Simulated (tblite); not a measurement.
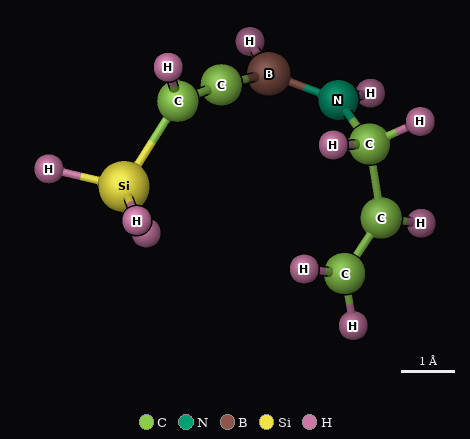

The structure (ball-and-stick view, seen at a tilt).

C₅H₁₁BNSi: frequency calculation

C₅H₁₁BNSi, multiplicity 2, computed with GFN2-xTB harmonic vibrations, gas phase (tblite 0.8.0).

It belongs to a series of runs on one base structure; here: H added to sp C.

## What the program printed
```
mode    cm-1     km/mol
  1      20.2      0.06
  2      47.4      0.45
  3      56.9      0.41
  4      67.0      0.07
  5      88.2      0.35
  6     133.8      0.75
  7     210.4      0.18
  8     303.0      1.26
  9     317.6      4.89
 10     368.9     13.01
 11     414.4      0.23
 12     495.7     30.93
 13     500.0     31.72
 14     564.3     17.77
 15     568.9     14.80
 16     656.7     16.93
 17     664.6     55.41
 18     681.2     10.89
 19     736.1     78.49
 20     774.7    459.30
 21     785.5    174.90
 22     792.9    224.99
 23     891.9     10.43
 24     906.4      5.47
 25     924.4      3.06
 26     936.5      3.47
 27     967.5      5.79
 28    1021.7     17.81
 29    1080.9      2.81
 30    1097.1     50.01
 31    1150.4     40.56
 32    1198.2      7.16
 33    1263.3     83.45
 34    1291.2     65.48
 35    1318.6     46.84
 36    1402.3     79.60
 37    1413.0     11.53
 38    1458.7      0.89
 39    1715.1      6.67
 40    1855.3     42.24
 41    2218.7    361.35
 42    2246.9    311.94
 43    2284.6    261.16
 44    2570.0    208.62
 45    2863.9     86.23
 46    2909.0     51.47
 47    2988.0     16.57
 48    3045.6     47.67
 49    3094.4     15.56
 50    3119.6     59.93
 51    3451.0      2.68
```

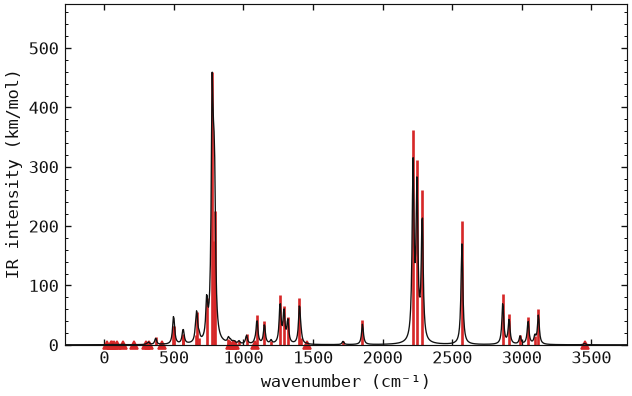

Harmonic infrared spectrum, unscaled: sticks (degenerate modes added up, dark ones marked on the axis) with a Lorentzian envelope of 16 cm⁻¹ full width, scaled to the tallest stick. 51 modes from 20 to 3451 cm⁻¹, none imaginary. The strongest line is at 775 cm⁻¹ (459 km/mol).

This output came from the following input.

## Input file
```
{"job": {"kind": "ir", "xc": "GFN2-xTB", "basis": "xTB"}, "charge": 0, "multiplicity": 2}
C     -1.870083     1.480317    -0.602142
C     -2.307836     0.268693    -0.318226
C     -1.668431    -0.639424     0.695627
N     -1.014111    -1.752733     0.046077
B      0.373752    -1.962389    -0.059274
C      1.316747    -1.066419     0.639665
C      2.136694    -0.200819     1.125417
Si     2.693323     1.369917     0.201267
H     -1.026099     1.908068    -0.085852
H     -2.333622     2.094577    -1.356236
H     -3.150113    -0.152835    -0.853333
H     -0.915603    -0.091063     1.264883
H     -2.438299    -1.009973     1.389032
H     -1.657788    -2.355353    -0.443298
H      0.757132    -2.885272    -0.679548
H      2.582183    -0.298442     2.113107
H      2.452441     2.513888     1.090099
H      4.128600     1.272080    -0.077312
H      1.931310     1.516433    -1.036759
```

The first line tells a small driver script what to run in tblite; the rest is the geometry in Å.

Run as:
```bash
OMP_NUM_THREADS=1 python <driver script> task.json out
```

## Summary

- outcome: converged
- total energy: −601.1060 eV
- zero-point energy: 88.5370 kcal/mol
- hardware: 1 CPU thread, shared host
- wall time: 0.67 s
- peak memory: 0.18 GiB

Hardware: one thread of Arm Neoverse V2. The machine was shared with other jobs.
